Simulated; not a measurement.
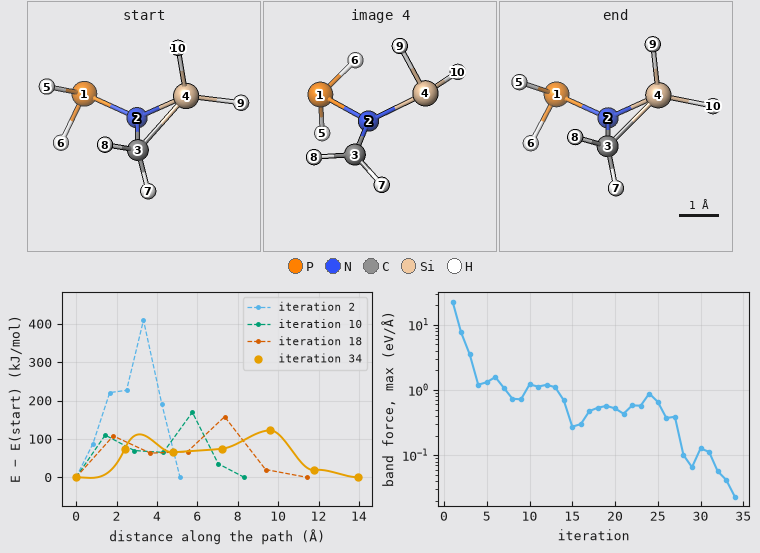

A nudged-elastic-band calculation for CH$_{6}$NPSi. Images are numbered from 0 (start) to 6 (end). The plot follows the band through its iterations. The picture is a ball-and-stick view, seen at a tilt.

These are results of an electronic-structure code, RKS PBE-D4/6-31G*, not measurements. Run with 5 movable images; climbing image; force threshold 0.03 eV/Å; iteration limit 60; starting path through a guess of the saddle point.

Q: Did the band converge, and can the barrier be trusted?

A: The run is converged, with reservations. The band converged in 34 iterations. The largest component of the band force went from 23 to 0.023 eV/Å. The climbing image converged on the top of the path. Its vibrational analysis gives one imaginary mode (419i cm⁻¹), as a transition state must have. The first iteration put the highest image at 897.3 kJ/mol. The two ends have the same energy, and the highest point, image 4, lies 122.2 kJ/mol above the start. The profile has 2 maxima (images 1, 4) with a dip at image 2 (+65.0 kJ/mol), so the process runs in steps.

The run took 8.7 min on 1 thread of Arm Neoverse V1, with other jobs on the host, peak memory 0.16 GiB.
